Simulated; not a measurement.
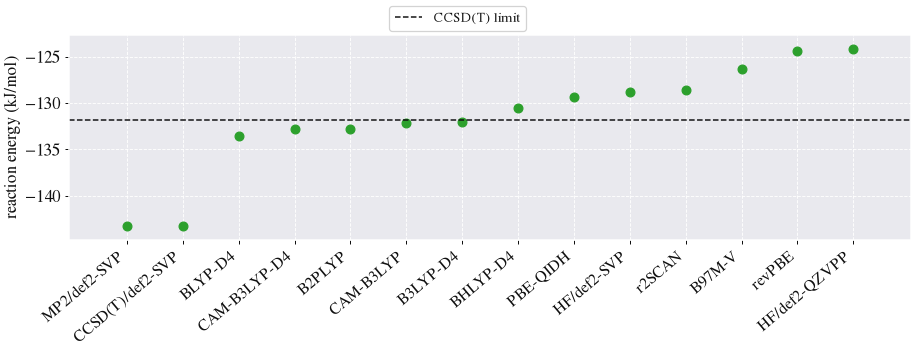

Electronic reaction energy of CH₆BFOSi (BC[SiH](O)F) + CH₇NSi (CN[SiH3]) → CH₈BNSi (BN(C)[SiH3]) + CH₅FOSi (C[SiH](O)F) (SMILES in brackets) at several levels (functionals in def2-TZVPP unless a basis is named), isolated molecules at PBE0-D4 triple-zeta geometries, minima by their frequencies, no zero-point or thermal terms. The line is frozen-core CCSD(T) at the basis limit (MP2 extrapolated from triple and quadruple zeta, plus CCSD(T) less MP2 in a smaller set). B2PLYP and PBE-QIDH hold a correlation term that converges slowly with the basis, so part of the distance to the limit is basis error. No dispersion term is added to B2PLYP, CAM-B3LYP, PBE-QIDH, r2SCAN and revPBE. The distance of MP2/def2-SVP, CCSD(T)/def2-SVP and HF/def2-SVP to the limit includes basis error.

What range do the values span, the line included?

From −143.2 kJ/mol (MP2/def2-SVP) to −124.2 kJ/mol (HF/def2-QZVPP).

What do zero-point energy and temperature add?

Zero-point change 3.3 kJ/mol; at 298.15 K and 1 bar the CCSD(T) limit plus thermal terms gives an enthalpy of reaction of −130.1 and a free energy of −126.0 kJ/mol (harmonic PBE0-D4 modes, ideal gas).

Known limits of this run: one conformer of each flexible molecule.
